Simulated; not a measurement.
## Electronic structure of C2H8AlNO in real space

Input file:

```
crystal:
  periodic: [false, false, false]
  atoms:
    - { symbol: C, position_ang: [-1.2604, 0.604, 1.0954] }
    - { symbol: C, position_ang: [0.1982, 0.6865, 0.9002] }
    - { symbol: Al, position_ang: [0.7203, -0.1936, -0.82] }
    - { symbol: "N", position_ang: [0.4076, -2.0238, -1.109] }
    - { symbol: O, position_ang: [1.6552, 0.7544, -2.1038] }
    - { symbol: H, position_ang: [-1.5805, 1.1637, 2.0362] }
    - { symbol: H, position_ang: [-1.6385, -0.4005, 1.1233] }
    - { symbol: H, position_ang: [-1.7742, 1.1982, 0.2421] }
    - { symbol: H, position_ang: [0.6977, 0.1813, 1.7889] }
    - { symbol: H, position_ang: [0.5496, 1.7457, 0.9051] }
    - { symbol: H, position_ang: [-0.3181, -2.0665, -1.9078] }
    - { symbol: H, position_ang: [-0.1965, -2.3493, -0.261] }
    - { symbol: H, position_ang: [2.5602, 0.6652, -1.8749] }
basis:
  gaussian:
    orbitals: def2-SVP
correlation:
  method: mp2
output:
  orbitals: {}
```

Run with:

```sh
python energy.py
```

The fields and orbitals are those of the mean-field reference, not of the correlated method.

The calculation used MP2, Gaussian basis.

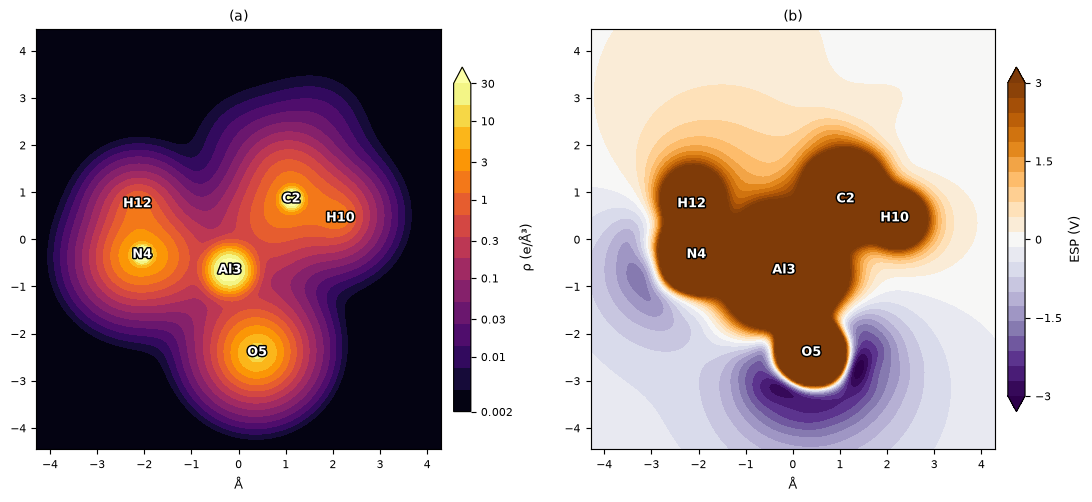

Figure 1. (a) electron density; (b) molecular electrostatic potential on the plane of atoms C2, Al3 and N4.

> What do the fields say about this system?

- The plane passes through C, Al, N, O and H nuclei.
- Al–O (1.85 Å): ρ at the midpoint is about 0.67 e/Å³.
- Al–N (1.88 Å): ρ at the midpoint is about 0.75 e/Å³.
- C–Al (2.00 Å): the density is about 0.72 e/Å³ at the midpoint.
- N–H (1.09 Å): ρ is about 2.3 e/Å³ halfway.
- In this plane, outside the dense part of the molecule, the potential is most negative (−3.1 V) near O5.

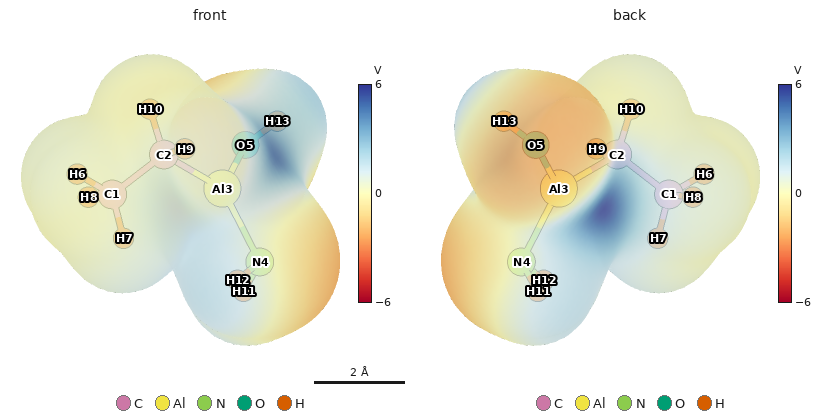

Figure 2. The electrostatic potential painted on the density surface at 0.002 e/bohr³, seen from the front and from behind; the colour scale runs from red (negative) to blue (positive).

> Describe the electrostatic potential map.

The most negative region (about −2.2 V, or −51 kcal/mol for a unit charge) lies over O5, the most positive (about +5.0 V, or +115 kcal/mol for a unit charge) over Al3. O5 is a likely acceptor of a hydrogen bond.

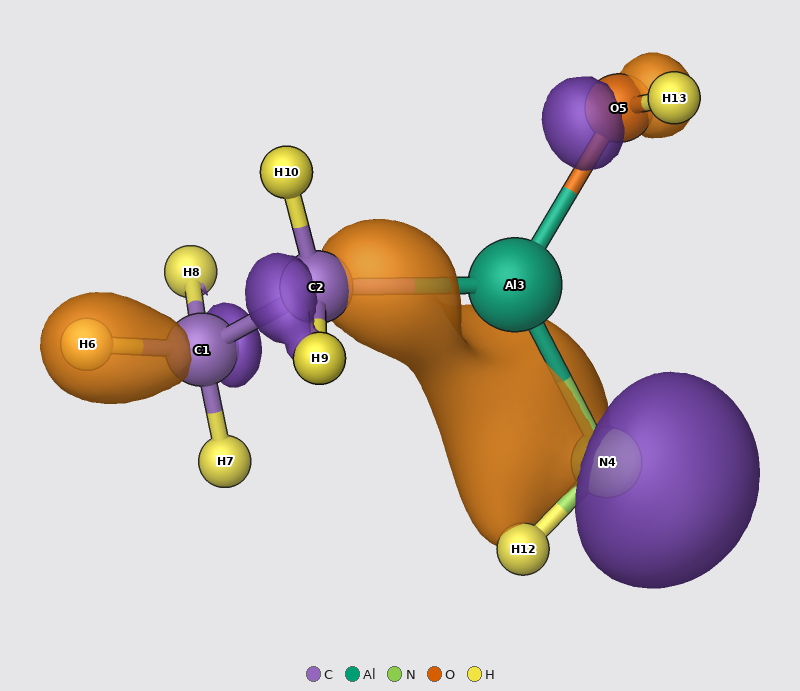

Figure 3. The HOMO−1 at ±0.15 Å⁻³ᐟ² (orange and purple are the two phases), seen at a tilt.

> Describe this orbital and give its energy.

By Hirshfeld shares it lies mainly on N4 (about 55 %), Al3 (about 15 %) and C2 (about 5 %). Its energy is −11.59 eV.

Run time: the run behind this (13 atoms in its input) took 1.9 s of wall time on one thread of Arm Neoverse V1. The host was shared with other jobs. The program was a development build.
